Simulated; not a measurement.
Ligand exchange: In(CH3)2F + Si(CH3)2F2 → In(CH3)F2 + Si(CH3)3F

Species: In(CH3)2F, singlet; Si(CH3)2F2 (difluorodimethylsilane), singlet; In(CH3)F2, singlet; Si(CH3)3F (trimethylsilyl fluoride), singlet. The partners trade CH3 for F: In–CH3 and Si–F bonds give way to In–F and Si–CH3.

Shapes, held fixed at every level: PBE0-D4/def2-TZVP. Programs: an electronic-structure code. Electronic energies: no zero-point or thermal term.

```tsv
level	kind	ΔE (kJ/mol)	less CCSD(T)/def2-TZVPP
PBE-D4/def2-TZVPP	GGA	+70.5	-16.3
B3LYP-D4/def2-TZVPP	global hybrid	+77.7	-9.1
BHLYP-D4/def2-TZVPP	global hybrid	+83.2	-3.6
wB97M-V/def2-TZVPP	range-separated hybrid	+79.9	-6.9
wB97X-V/def2-TZVPP	range-separated hybrid	+74.7	-12.1
B2PLYP/def2-TZVPP	double hybrid	+82.2	-4.6
MP2/def2-TZVPP	perturbation theory	+89.8	+3.0
CCSD(T)/def2-TZVPP	coupled cluster or CI	+86.8	0.0
```

The highest level, CCSD(T)/def2-TZVPP, gives ΔE = +86.8 kJ/mol; the levels span +70.5 to +89.8. The column of differences is taken from that level and isn't an error. No measured value is set beside it here. For atoms past krypton def2 sets carry core potentials with scalar relativity. Outer-core shells of In are correlated in most correlated rows, in sets that cover them unevenly.

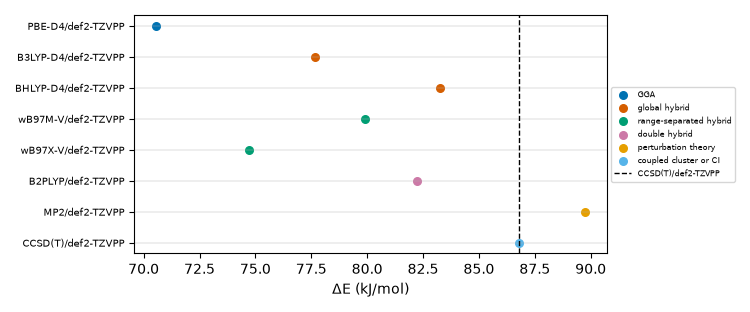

The values of the table, level by level.

Run times: 31 timed runs behind this (inputs of 7 to 14 atoms) took 1.4 s to 4.2 min of wall time each (median 6 s), on 4 threads of various AMD EPYC and Arm Neoverse processors. Of these: PBE-D4/def2-TZVPP single point (4 runs), 1.4 to 2.6 s each; CCSD(T)/def2-TZVPP single point (4 runs), 54 s to 4.2 min each. The times give a sense of scale, and aren't a controlled comparison. The hosts were shared, and the program was a development build.
